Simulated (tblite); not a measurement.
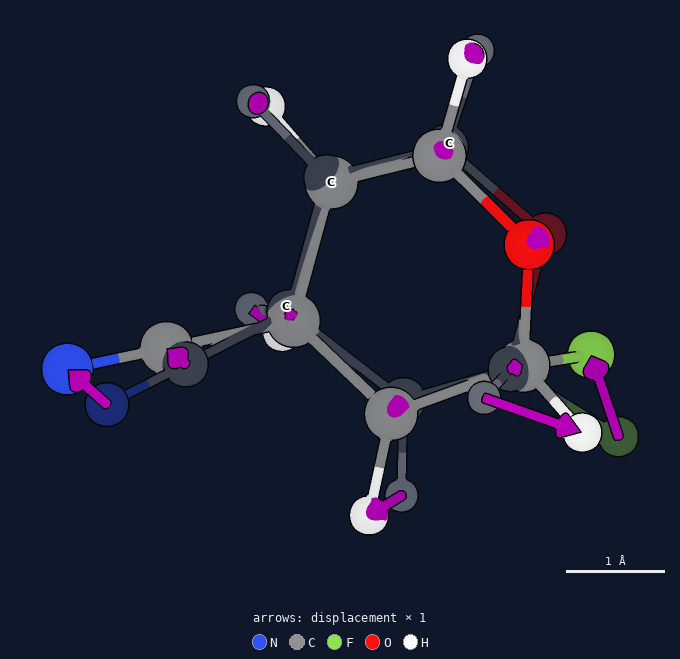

A relaxation of C6H5FNO (multiplicity 2). The starting structure is drawn faded, the final one solid; purple arrows show the displacements, at their true length. The two geometries are superimposed by the best rigid fit.

The picture is a ball-and-stick view, seen face on.

Method: GFN2-xTB geometry optimisation, gas phase in tblite 0.8.0. 

What did the optimiser do to the structure, and how much energy did it gain?

Answer. Over 107 geometry steps the energy falls by 19.3 kJ/mol. The F atom moves most after the best rigid fit: 1.34 Å. By element the largest moves are F 1.34 Å, H 1.20 Å, N 0.74 Å, C 0.61 Å, O 0.53 Å. Among the contacts that change: C–F 1.357 → 1.420 Å, C–O 1.434 → 1.384 Å, C–C 1.484 → 1.454 Å, C–C 1.499 → 1.472 Å. Among the angles between lasting bonds that change: F–C–H 107.8° → 104.5°, C–C–H 107.5° → 110.6°, C–C–H 110.8° → 113.5°. Cost: 0.51 s on 1 thread of Arm Neoverse V2, with other jobs on the host.
